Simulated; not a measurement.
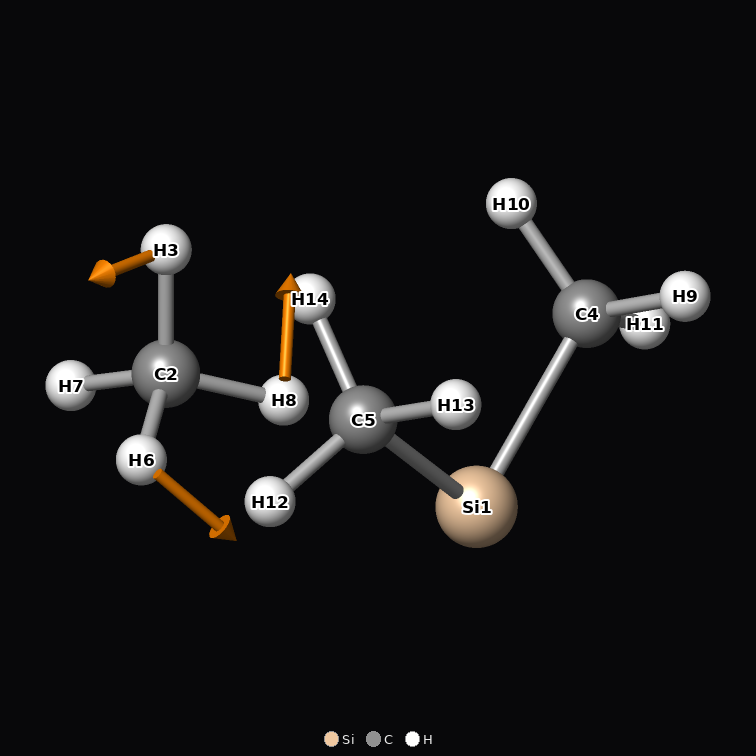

The arrows show one normal mode. Harmonic vibrations computed with RKS PBE0-D4/def2-TZVP at a stationary point of the same level. It is a saddle point of order 1.

**Estimate its harmonic wavenumber.**

68i cm⁻¹; it is mode 1 of 36 counted from the lowest.

Cost: the PBE0-D4/def2-TZVP vibrational analysis behind this (14 atoms in its input) took 2.8 min of wall time on 4 threads of Arm Neoverse V1. The host was shared with other jobs. The program was a development build.
